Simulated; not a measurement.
**Run report: Si$_{4}$O$_{4}$ (charge +1), geometry relaxation**

The run: geometry relaxation of Si$_{4}$O$_{4}$, charge +1, multiplicity 2. Method and program: UHF/STO-3G.

Figures and captions count atoms from 1; the log counts them from 0 in places.

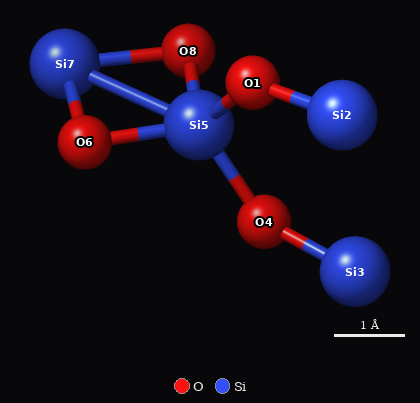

The input geometry (ball-and-stick view, seen at a tilt; atoms are numbered from 1 in the order of the input).

## Results in brief

| quantity | value |
| --- | --- |
| outcome | converged |
| total energy | −39124.6706 eV |
| ⟨S²⟩ | 0.794 |
| SCF solution under orbital rotations | stable |
| largest force (length of the vector) at the end | under 0.001 eV/Å |
| hardware | 4 threads of Arm Neoverse V2, 24 GiB of memory available, shared host |
| wall time | 8.4 s (CPU time 28 s) |
| peak memory | 0.17 GiB |

## The input
```yaml
crystal:
  periodic: [false, false, false]
  atoms:
    - { symbol: O, position_ang: [-0.44796666, 1.37167317, -0.06120084] }
    - { symbol: Si, position_ang: [-2.05189977, 1.71931542, -0.22303861] }
    - { symbol: Si, position_ang: [-2.38645687, -1.21362587, -0.21905234] }
    - { symbol: O, position_ang: [-0.74538625, -1.23569837, -0.05766329] }
    - { symbol: Si, position_ang: [0.47564853, -0.05418707, 0.04742649] }
    - { symbol: O, position_ang: [1.71289163, -0.19681069, -1.04785908] }
    - { symbol: Si, position_ang: [2.88449342, -0.32865603, 0.28725674] }
    - { symbol: O, position_ang: [1.47606597, -0.16654056, 1.36550093] }
magnetization:
  spin_polarized: true
  initial_magnetization: 1
total_charge: 1
basis:
  gaussian: { orbitals: STO-3G }
hamiltonian:
  xc: hf
relax:
  f_tol: 0.002
  max_steps: 150
```

Launch command:
```bash
dft run input.yaml --threads 4 --pin off --max-ram 10240MiB --backend cpu --events-out ev --progress --plain --runs-dir out
```

## What the program printed
```
The last accepted step is kept in [file] (removed where the run ends without a failure and the disk answers)
Engine: dft, aarch64-unknown-linux-gnu
Functional definition: HF
  exchange = exact_x
  correlation = 0
765 factors; integrals over basis functions are off by at most 8.4e-6 eV
mean field evaluation 1: about -39112.5195 eV, gradient 3.7e1 eV
mean field evaluation 2: about -39112.6681 eV, gradient 3.7e1 eV
mean field evaluation 4: about -39123.6526 eV, gradient 3.5e0 eV
mean field evaluation 8: about -39123.7948 eV, gradient 2.4e-1 eV
mean field evaluation 16: about -39123.7643 eV, gradient 4.4e-1 eV
mean field evaluation 32: about -39123.7888 eV, gradient 2.2e-1 eV
mean field -39123.79742254 eV, -1437.7730362160 hartree, gradient 1.4e-5 eV, S^2 0.790054; 0 other end points of the search recorded, 0 dependent functions left out
the calculation of the forces begins
reference -39123.79742254 eV, -1437.7730362160 hartree; 44, 43 occupied and 12, 13 virtual orbitals, 765 factors
relax step   1: F+E_penalty+E_count = -39123.79742254 eV  Δ(F+E_penalty+E_count) = +0.000e0 eV  max|allowed force component| = 3.482e0 eV/Å  Δτ_max = 0.0000 Å  (82 SCF iters, accepted)
these checks for a lower state are left out or cut short: starts, cluster_reference, orbital_swaps, neighbouring_geometries, increment
765 factors; integrals over basis functions are off by at most 2.1e-5 eV
mean field -39124.55025190 eV, -1437.8007021848 hartree, gradient 2.2e-5 eV, S^2 0.794332; 0 other end points of the search recorded, 0 dependent functions left out
the calculation of the forces begins
reference -39124.55025190 eV, -1437.8007021848 hartree; 44, 43 occupied and 12, 13 virtual orbitals, 765 factors
relax step   2: F+E_penalty+E_count = -39124.55025190 eV  Δ(F+E_penalty+E_count) = -7.528e-1 eV  max|allowed force component| = 1.531e0 eV/Å  Δτ_max = 0.1949 Å  (40 SCF iters, accepted)
these checks for a lower state are left out or cut short: starts, cluster_reference, orbital_swaps, neighbouring_geometries, increment
765 factors; integrals over basis functions are off by at most 1.8e-5 eV
mean field -39124.66080230 eV, -1437.8047648368 hartree, gradient 2.0e-5 eV, S^2 0.794111; 0 other end points of the search recorded, 0 dependent functions left out
the calculation of the forces begins
reference -39124.66080230 eV, -1437.8047648368 hartree; 44, 43 occupied and 12, 13 virtual orbitals, 765 factors
relax step   3: F+E_penalty+E_count = -39124.66080230 eV  Δ(F+E_penalty+E_count) = -1.106e-1 eV  max|allowed force component| = 3.502e-1 eV/Å  Δτ_max = 0.0287 Å  (45 SCF iters, accepted)
these checks for a lower state are left out or cut short: starts, cluster_reference, orbital_swaps, neighbouring_geometries, increment
765 factors; integrals over basis functions are off by at most 1.7e-5 eV
mean field -39124.66859269 eV, -1437.8050511285 hartree, gradient 2.5e-5 eV, S^2 0.793942; 0 other end points of the search recorded, 0 dependent functions left out
the calculation of the forces begins
reference -39124.66859269 eV, -1437.8050511285 hartree; 44, 43 occupied and 12, 13 virtual orbitals, 765 factors
relax step   4: F+E_penalty+E_count = -39124.66859269 eV  Δ(F+E_penalty+E_count) = -7.790e-3 eV  max|allowed force component| = 1.391e-1 eV/Å  Δτ_max = 0.0083 Å  (34 SCF iters, accepted)
these checks for a lower state are left out or cut short: starts, cluster_reference, orbital_swaps, neighbouring_geometries, increment
765 factors; integrals over basis functions are off by at most 1.7e-5 eV
mean field evaluation 64: about -39124.5139 eV, gradient 4.0e-1 eV
mean field -39124.67030944 eV, -1437.8051142178 hartree, gradient 2.6e-5 eV, S^2 0.793699; 0 other end points of the search recorded, 0 dependent functions left out
the calculation of the forces begins
reference -39124.67030944 eV, -1437.8051142178 hartree; 44, 43 occupied and 12, 13 virtual orbitals, 765 factors
relax step   5: F+E_penalty+E_count = -39124.67030944 eV  Δ(F+E_penalty+E_count) = -1.717e-3 eV  max|allowed force component| = 7.838e-2 eV/Å  Δτ_max = 0.0069 Å  (36 SCF iters, accepted)
these checks for a lower state are left out or cut short: starts, cluster_reference, orbital_swaps, neighbouring_geometries, increment
765 factors; integrals over basis functions are off by at most 1.7e-5 eV
mean field -39124.67057343 eV, -1437.8051239194 hartree, gradient 2.6e-5 eV, S^2 0.793559; 0 other end points of the search recorded, 0 dependent functions left out
the calculation of the forces begins
reference -39124.67057343 eV, -1437.8051239194 hartree; 44, 43 occupied and 12, 13 virtual orbitals, 765 factors
relax step   6: F+E_penalty+E_count = -39124.67057343 eV  Δ(F+E_penalty+E_count) = -2.640e-4 eV  max|allowed force component| = 6.412e-3 eV/Å  Δτ_max = 0.0032 Å  (35 SCF iters, accepted)
these checks for a lower state are left out or cut short: starts, cluster_reference, orbital_swaps, neighbouring_geometries, increment
765 factors; integrals over basis functions are off by at most 1.7e-5 eV
mean field -39124.67057544 eV, -1437.8051239932 hartree, gradient 2.6e-5 eV, S^2 0.793557; 0 other end points of the search recorded, 0 dependent functions left out
the calculation of the forces begins
reference -39124.67057544 eV, -1437.8051239932 hartree; 44, 43 occupied and 12, 13 virtual orbitals, 765 factors
relax step   7: F+E_penalty+E_count = -39124.67057544 eV  Δ(F+E_penalty+E_count) = -2.008e-6 eV  max|allowed force component| = 2.796e-3 eV/Å  Δτ_max = 0.0002 Å  (37 SCF iters, accepted)
these checks for a lower state are left out or cut short: starts, cluster_reference, orbital_swaps, neighbouring_geometries, increment
765 factors; integrals over basis functions are off by at most 1.7e-5 eV
mean field -39124.67057561 eV, -1437.8051239995 hartree, gradient 2.6e-5 eV, S^2 0.793556; 0 other end points of the search recorded, 0 dependent functions left out
the calculation of the forces begins
reference -39124.67057561 eV, -1437.8051239995 hartree; 44, 43 occupied and 12, 13 virtual orbitals, 765 factors
relax step   8: F+E_penalty+E_count = -39124.67057561 eV  Δ(F+E_penalty+E_count) = -1.732e-7 eV  max|allowed force component| = 3.863e-4 eV/Å  Δτ_max = 0.0001 Å  (36 SCF iters, accepted)
765 factors; integrals over basis functions are off by at most 1.7e-5 eV
mean field evaluation 96: about -39124.6706 eV, gradient 1.2e-3 eV
mean field evaluation 128: about -39113.6854 eV, gradient 1.9e1 eV
```

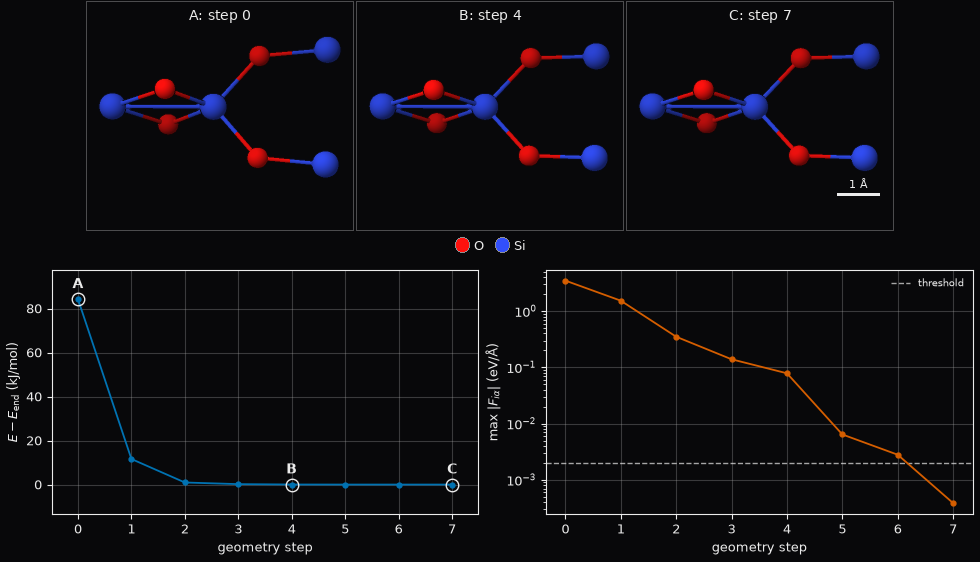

Frames of the relaxation (ball-and-stick view, seen at a tilt) above the curves, on which the letters mark them (the first geometry is step 0 here and step 1 in the log).

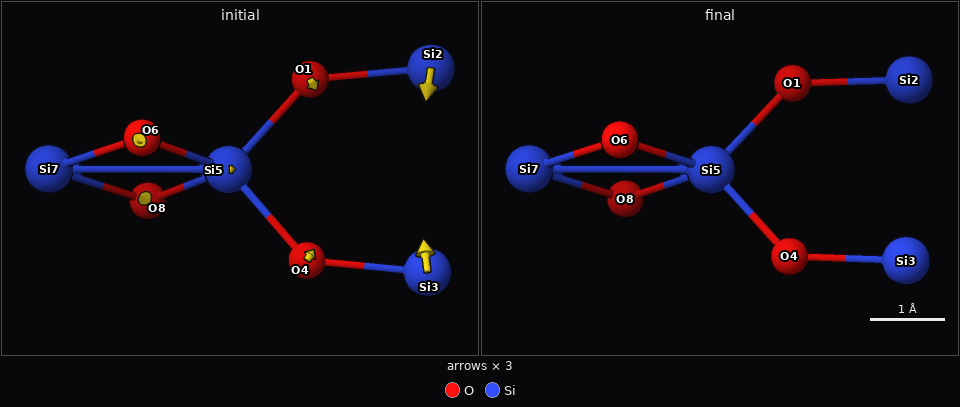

Before (left) and after (right) the relaxation, at one scale (ball-and-stick view, seen at a tilt). The yellow arrows give the displacements, magnified 3 times. The largest moves after the best rigid fit, 0.17 Å, are those of Si2 and Si3. By element the largest moves are Si 0.17 Å, O 0.08 Å. Among the contacts that change: O6–Si7 1.781 → 1.704 Å, O1–Si2 1.649 → 1.584 Å, O1–Si5 1.702 → 1.657 Å, Si5–Si7 2.436 → 2.470 Å. Among the angles that change: O6–Si5–O8 94.0° → 86.9°, Si5–O8–Si7 90.1° → 94.7°, O6–Si5–Si7 47.0° → 43.5°. Over 7 geometry steps the energy falls by 84.2 kJ/mol. Largest force component: 3.5 eV/Å at the start, 0.00039 eV/Å at the end. (Atoms are counted from 1 in the order of the input.)

```
mean field -39124.67057561 eV, -1437.8051239995 hartree, gradient 2.6e-5 eV, S^2 0.793556; 2 other end points of the search recorded, 0 dependent functions left out
the calculation of the forces begins
reference -39124.67057561 eV, -1437.8051239995 hartree; 44, 43 occupied and 12, 13 virtual orbitals, 765 factors
Total energy: -39124.67057561 eV, -1437.8051239995 hartree
Atom 0 at    -0.489314     1.317933    -0.064571 Å, force    -0.000007     0.000296    -0.000019 eV/Å
Atom 1 at    -2.048706     1.550191    -0.220579 Å, force    -0.000149     0.000191    -0.000013 eV/Å
Atom 2 at    -2.345266    -1.049555    -0.217058 Å, force    -0.000182    -0.000153    -0.000011 eV/Å
Atom 3 at    -0.773581    -1.174046    -0.061195 Å, force    -0.000079    -0.000291    -0.000013 eV/Å
Atom 4 at     0.439367    -0.050063     0.043763 Å, force     0.000231    -0.000018     0.000037 eV/Å
Atom 5 at     1.737935    -0.199567    -0.970306 Å, force    -0.000094     0.000014     0.000386 eV/Å
Atom 6 at     2.881326    -0.328287     0.286967 Å, force     0.000327    -0.000040     0.000006 eV/Å
Atom 7 at     1.515630    -0.171137     1.294349 Å, force    -0.000048     0.000002    -0.000374 eV/Å
Dipole moment:    -1.352240     0.154071    -0.134683 e Å
```

## Trajectory as extended XYZ (Å, eV, eV/Å), 8 frames, from step=1 to step=8
```
8
Properties=species:S:1:pos:R:3:forces:R:3 step=1 energy=-39123.79742
O    -0.4480    1.3717   -0.0612   -2.0026  -0.4787  -0.1903
Si   -2.0519    1.7193   -0.2230    2.7490  -2.1394   0.2967
Si   -2.3865   -1.2136   -0.2191    3.1603   1.4661   0.2918
O    -0.7454   -1.2357   -0.0577   -1.8436   0.9168  -0.1922
Si    0.4756   -0.0542    0.0474   -3.4824   0.3967  -0.3474
O     1.7129   -0.1968   -1.0479    1.1950  -0.1324   2.8651
Si    2.8845   -0.3287    0.2873   -1.5040   0.1713  -0.1500
O     1.4761   -0.1665    1.3655    1.7282  -0.2005  -2.5738
8
Properties=species:S:1:pos:R:3:forces:R:3 step=2 energy=-39124.55025
O    -0.4770    1.3357   -0.0636   -1.0222  -0.3140  -0.0963
Si   -2.0731    1.5256   -0.2227    1.3359   0.1797   0.1289
Si   -2.3634   -1.0201   -0.2192    1.2612  -0.4756   0.1298
O    -0.7656   -1.1941   -0.0602   -0.9253   0.5358  -0.0974
Si    0.4553   -0.0519    0.0454   -1.0299   0.1173  -0.1029
O     1.7312   -0.1988   -0.9958    0.8508  -0.0955   1.1666
Si    2.9059   -0.3311    0.2894   -1.5315   0.1745  -0.1525
O     1.5041   -0.1698    1.3180    1.0609  -0.1223  -0.9762
8
Properties=species:S:1:pos:R:3:forces:R:3 step=3 energy=-39124.66080
O    -0.4803    1.3335   -0.0639   -0.1537  -0.2917  -0.0114
Si   -2.0480    1.5394   -0.2204    0.1117   0.1724   0.0088
Si   -2.3421   -1.0392   -0.2169    0.0700  -0.1930   0.0093
O    -0.7683   -1.1912   -0.0605   -0.0840   0.3188  -0.0122
Si    0.4364   -0.0497    0.0435   -0.0414   0.0047  -0.0043
O     1.7307   -0.1987   -0.9742    0.2098  -0.0237   0.1660
Si    2.8812   -0.3283    0.2869   -0.3502   0.0399  -0.0348
O     1.5078   -0.1702    1.2968    0.2380  -0.0273  -0.1214
8
Properties=species:S:1:pos:R:3:forces:R:3 step=4 energy=-39124.66859
O    -0.4833    1.3262   -0.0641   -0.0944  -0.1210  -0.0077
Si   -2.0460    1.5475   -0.2203    0.0149   0.0566   0.0008
Si   -2.3420   -1.0476   -0.2168    0.0017  -0.0585   0.0009
O    -0.7695   -1.1834   -0.0607   -0.0648   0.1391  -0.0081
Si    0.4356   -0.0496    0.0434    0.1176  -0.0134   0.0116
O     1.7342   -0.1991   -0.9708   -0.0085   0.0010  -0.0070
Si    2.8765   -0.3278    0.2865    0.0433  -0.0049   0.0044
O     1.5119   -0.1707    1.2941   -0.0097   0.0011   0.0052
8
Properties=species:S:1:pos:R:3:forces:R:3 step=5 energy=-39124.67031
O    -0.4871    1.3205   -0.0644   -0.0416  -0.0254  -0.0038
Si   -2.0474    1.5502   -0.2205    0.0012   0.0073   0.0000
Si   -2.3440   -1.0499   -0.2169   -0.0004  -0.0074   0.0001
O    -0.7720   -1.1770   -0.0610   -0.0348   0.0341  -0.0039
Si    0.4376   -0.0499    0.0436    0.0784  -0.0089   0.0078
O     1.7367   -0.1994   -0.9700   -0.0260   0.0029  -0.0252
Si    2.8790   -0.3280    0.2867    0.0536  -0.0061   0.0054
O     1.5145   -0.1710    1.2938   -0.0304   0.0035   0.0196
8
Properties=species:S:1:pos:R:3:forces:R:3 step=6 energy=-39124.67057
O    -0.4893    1.3181   -0.0646    0.0031  -0.0064   0.0003
Si   -2.0488    1.5502   -0.2206   -0.0004   0.0006   0.0000
Si   -2.3453   -1.0495   -0.2171   -0.0005  -0.0005   0.0000
O    -0.7736   -1.1743   -0.0612    0.0045   0.0056   0.0003
Si    0.4394   -0.0501    0.0438   -0.0042   0.0005  -0.0002
O     1.7380   -0.1996   -0.9704   -0.0048   0.0005   0.0023
Si    2.8813   -0.3283    0.2870    0.0063  -0.0007   0.0007
O     1.5157   -0.1711    1.2944   -0.0040   0.0004  -0.0033
8
Properties=species:S:1:pos:R:3:forces:R:3 step=7 energy=-39124.67057
O    -0.4893    1.3179   -0.0646   -0.0011   0.0008  -0.0001
Si   -2.0487    1.5502   -0.2206    0.0006  -0.0003   0.0001
Si   -2.3453   -1.0496   -0.2171    0.0006   0.0002   0.0001
O    -0.7736   -1.1740   -0.0612   -0.0012  -0.0006  -0.0001
Si    0.4393   -0.0501    0.0438    0.0012  -0.0001   0.0002
O     1.7379   -0.1996   -0.9703    0.0015  -0.0002  -0.0014
Si    2.8814   -0.3283    0.2870   -0.0028   0.0003  -0.0003
O     1.5156   -0.1711    1.2943    0.0012  -0.0001   0.0017
8
Properties=species:S:1:pos:R:3:forces:R:3 step=8 energy=-39124.67058
O    -0.4893    1.3179   -0.0646    0.0000   0.0003   0.0000
Si   -2.0487    1.5502   -0.2206   -0.0001   0.0002   0.0000
Si   -2.3453   -1.0496   -0.2171   -0.0002  -0.0002   0.0000
O    -0.7736   -1.1740   -0.0612   -0.0001  -0.0003   0.0000
Si    0.4394   -0.0501    0.0438    0.0002   0.0000   0.0000
O     1.7379   -0.1996   -0.9703   -0.0001   0.0000   0.0004
Si    2.8813   -0.3283    0.2870    0.0003   0.0000   0.0000
O     1.5156   -0.1711    1.2943    0.0000   0.0000  -0.0004
```
